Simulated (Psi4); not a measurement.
Field calculation of BNH3 (part 1 of 2)

System: BNH3, multiplicity 2, SMILES B[NH].
Method: SOS-MP2/aug-pcseg-2, UHF, in an applied electric field (Psi4 1.11).

The geometry comes from this level: PBE0-D4/def2-TZVP.

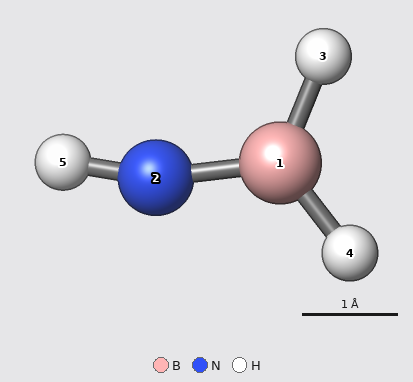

**Figure 1.** The structure (ball-and-stick view, seen on its broad side; atoms are numbered from 1 in the order of the input). Bond lengths as drawn: B–H 1.20 to 1.21 Å, B–N 1.33 Å and H–N 1.00 Å.

### The input (input.in)
```
memory 1600 MB

molecule {
  0 2
  B     -0.310800    -0.370100    -0.091600
  N      0.531200     0.655200    -0.019800
  H     -0.414800    -1.107400     0.862500
  H     -0.964100    -0.573100    -1.081900
  H      1.208400     1.321700     0.289300
  symmetry c1
  no_reorient
  no_com
}

set {
  reference uhf
  scf_type df
  freeze_core true
  mp2_type df
  perturb_h true
  perturb_with dipole
  perturb_dipole [-0.0, -0.0, -0.01]
}

energy('sos-mp2/aug-pcseg-2')
```

Command:
```bash
psi4 input.in input.out -n 1
```

### What the program printed
```
Psi4 1.11 release

   => Loading Basis Set <=

    Name: AUG-PCSEG-2
    Role: ORBITAL
    Keyword: BASIS

         ---------------------------------------------------------
                                   SCF
                              UHF Reference
                        1 Threads,   1525 MiB Core
         ---------------------------------------------------------

  ==> Geometry <==

    Molecular point group: c1
    Full point group: C1

    Geometry (in Angstrom), charge = 0, multiplicity = 2:

       Center              X                  Y                   Z               Mass
    ------------   -----------------  -----------------  -----------------  -----------------
         B           -0.310800000000    -0.370100000000    -0.091600000000    11.009305360000
         N            0.531200000000     0.655200000000    -0.019800000000    14.003074004430
         H           -0.414800000000    -1.107400000000     0.862500000000     1.007825032230
         H           -0.964100000000    -0.573100000000    -1.081900000000     1.007825032230
         H            1.208400000000     1.321700000000     0.289300000000     1.007825032230

  Running in c1 symmetry.

  Rotational constants: A =      7.15071  B =      0.92591  C =      0.82048 [cm^-1]
  Rotational constants: A = 214372.81570  B =  27758.10974  C =  24597.40434 [MHz]
  Nuclear repulsion =   27.158088994044416

  Charge       = 0
  Multiplicity = 2
  Electrons    = 15
  Nalpha       = 8
  Nbeta        = 7

  ==> Algorithm <==

  SCF Algorithm Type is DF.
  DIIS enabled.
  MOM disabled.
  Fractional occupation disabled.
  Guess Type is SAD.
  Energy threshold   = 1.00e-08
  Density threshold  = 1.00e-08
  Integral threshold = 1.00e-12

  ==> Primary Basis <==

  Basis Set: AUG-PCSEG-2
    Blend: AUG-PCSEG-2
    Number of shells: 55
    Number of basis functions: 161
    Number of Cartesian functions: 185
    Spherical Harmonics?: true
    Max angular momentum: 3

   => Loading Basis Set <=

    Name: (AUG-PCSEG-2 AUX)
    Role: JKFIT
    Keyword: DF_BASIS_SCF

  ==> Integral Setup <==

  DFHelper Memory: AOs need 0.046 GiB; user supplied 1.118 GiB.
  SCF_SUBTYPE=INCORE selected. In-core MEM_DF algorithm will be used.
  Using in-core AOs.

  ==> MemDFJK: Density-Fitted J/K Matrices <==

    J tasked:                   Yes
    K tasked:                   Yes
    wK tasked:                   No
    Memory [MiB]:              1144
    Algorithm:                 Core
    Schwarz Cutoff:           1E-12
    Mask sparsity (%):       0.0000
    Fitting Condition:        1E-10

   => Auxiliary Basis Set <=

  Basis Set: (AUG-PCSEG-2 AUX)
    Blend: DEF2-UNIVERSAL-JKFIT
    Number of shells: 68
    Number of basis functions: 206
    Number of Cartesian functions: 242
    Spherical Harmonics?: true
    Max angular momentum: 4

  Perturbing V by -0.010000 mu(z).
  Minimum eigenvalue in the overlap matrix is 2.3053228987E-05.
  Reciprocal condition number of the overlap matrix is 2.1779947523E-06.
    Using symmetric orthogonalization.

  ==> Pre-Iterations <==

  SCF Guess: Superposition of Atomic Densities via on-the-fly atomic UHF (no occupation information).

   -------------------------
    Irrep   Nso     Nmo
   -------------------------
     A        161     161
   -------------------------
    Total     161     161
   -------------------------

  ==> Iterations <==

                           Total Energy        Delta E     RMS |[F,P]|

   @DF-UHF iter SAD:   -79.85817725928165   -7.98582e+01   0.00000e+00
   @DF-UHF iter   1:   -80.72752922675410   -8.69352e-01   2.80401e-03 ADIIS/DIIS
   @DF-UHF iter   2:   -80.80551819856213   -7.79890e-02   2.05072e-03 ADIIS/DIIS
   @DF-UHF iter   3:   -80.85774949890997   -5.22313e-02   4.35138e-04 ADIIS/DIIS
   @DF-UHF iter   4:   -80.86913623646927   -1.13867e-02   2.48568e-04 ADIIS/DIIS
   @DF-UHF iter   5:   -80.87366233201580   -4.52610e-03   1.09229e-04 ADIIS/DIIS
   @DF-UHF iter   6:   -80.87444302957404   -7.80698e-04   4.54593e-05 DIIS
   @DF-UHF iter   7:   -80.87457160881127   -1.28579e-04   1.44561e-05 DIIS
   @DF-UHF iter   8:   -80.87458439099886   -1.27822e-05   6.98892e-06 DIIS
   @DF-UHF iter   9:   -80.87458839754032   -4.00654e-06   3.16952e-06 DIIS
   @DF-UHF iter  10:   -80.87458932582533   -9.28285e-07   1.47110e-06 DIIS
   @DF-UHF iter  11:   -80.87458953942948   -2.13604e-07   6.16574e-07 DIIS
   @DF-UHF iter  12:   -80.87458957830160   -3.88721e-08   1.82794e-07 DIIS
   @DF-UHF iter  13:   -80.87458958134697   -3.04537e-09   1.05766e-07 DIIS
   @DF-UHF iter  14:   -80.87458958280546   -1.45849e-09   8.35395e-08 DIIS
   @DF-UHF iter  15:   -80.87458958456139   -1.75594e-09   4.73473e-08 DIIS
   @DF-UHF iter  16:   -80.87458958530685   -7.45459e-10   1.52438e-08 DIIS
   @DF-UHF iter  17:   -80.87458958534098   -3.41345e-11   3.86359e-09 DIIS
  Energy and wave function converged.

  ==> Post-Iterations <==

   @Spin Contamination Metric:   2.387512122E-02
   @S^2 Expected:                7.500000000E-01
   @S^2 Observed:                7.738751212E-01
   @S   Expected:                5.000000000E-01
   @S   Observed:                5.000000000E-01

    Orbital Energies [Eh]
    ---------------------

    Alpha Occupied:

       1A    -15.594611     2A     -7.590355     3A     -1.190849
       4A     -0.775953     5A     -0.605859     6A     -0.591129
       7A     -0.484622     8A     -0.430826

    Alpha Virtual:

       9A     -0.041857    10A      0.004925    11A      0.018563
      12A      0.041053    13A      0.055104    14A      0.079478
      15A      0.087065    16A      0.093672    17A      0.107510
      18A      0.111193    19A      0.113429    20A      0.133100
      21A      0.134904    22A      0.153503    23A      0.172790
      24A      0.187262    25A      0.191999    26A      0.198817
      27A      0.208784    28A      0.221335    29A      0.228270
      30A      0.229887    31A      0.243683    32A      0.253018
      33A      0.259465    34A      0.269274    35A      0.283942
      36A      0.284955    37A      0.296774    38A      0.307555
      39A      0.316962    40A      0.319016    41A      0.331788
      42A      0.345223    43A      0.349459    44A      0.362085
      45A      0.384791    46A      0.394126    47A      0.403710
      48A      0.418665    49A      0.434239    50A      0.443447
      51A      0.450552    52A      0.455951    53A      0.478241
      54A      0.478665    55A      0.496279    56A      0.511176
      57A      0.517729    58A      0.526524    59A      0.529711
      60A      0.548373    61A      0.557609    62A      0.561697
      63A      0.571261    64A      0.605436    65A      0.611632
      66A      0.628773    67A      0.631057    68A      0.640383
      69A      0.656112    70A      0.691366    71A      0.745776
      72A      0.767186    73A      0.769794    74A      0.789520
      75A      0.791163    76A      0.797558    77A      0.846805
      78A      0.894197    79A      0.904102    80A      0.941801
      81A      0.959254    82A      0.964619    83A      1.118635
      84A      1.126724    85A      1.142774    86A      1.210185
      87A      1.275856    88A      1.361009    89A      1.367525
      90A      1.406959    91A      1.449789    92A      1.464448
      93A      1.525831    94A      1.552689    95A      1.629175
      96A      1.699103    97A      1.729459    98A      1.815907
      99A      1.836239   100A      1.993111   101A      2.061500
     102A      2.169853   103A      2.171445   104A      2.194007
     105A      2.295350   106A      2.349571   107A      2.505410
     108A      2.541111   109A      2.760941   110A      2.945077
     111A      3.041987   112A      3.258236   113A      3.366513
     114A      3.390961   115A      3.495204   116A      3.572926
     117A      3.602496   118A      3.675655   119A      3.692965
     120A      3.792077   121A      3.843053   122A      3.870593
     123A      3.916102   124A      3.971899   125A      4.066413
     126A      4.077501   127A      4.168097   128A      4.309516
     129A      4.355050   130A      4.426240   131A      4.464760
     132A      4.524294   133A      4.586957   134A      4.662944
     135A      4.707402   136A      4.807396   137A      4.863932
     138A      4.899722   139A      5.002341   140A      5.055747
     141A      5.057550   142A      5.191007   143A      5.199436
     144A      5.393365   145A      5.406482   146A      5.460343
     147A      5.582668   148A      5.615000   149A      5.641950
     150A      5.646799   151A      5.699891   152A      5.757891
     153A      5.782816   154A      5.785410   155A      6.112915
     156A      6.262069   157A      6.412768   158A      6.647474
     159A      6.916973   160A      7.308030   161A      7.660500

    Beta Occupied:

       1A    -15.559335     2A     -7.594820     3A     -1.070305
       4A     -0.758382     5A     -0.569446     6A     -0.486940
       7A     -0.432576

    Beta Virtual:
```

Time and hardware: the Psi4 run behind this (5 atoms in its input) needed 19 s on one thread of Intel Xeon 6975P-C (Granite Rapids). The host was shared, so the time is rough.
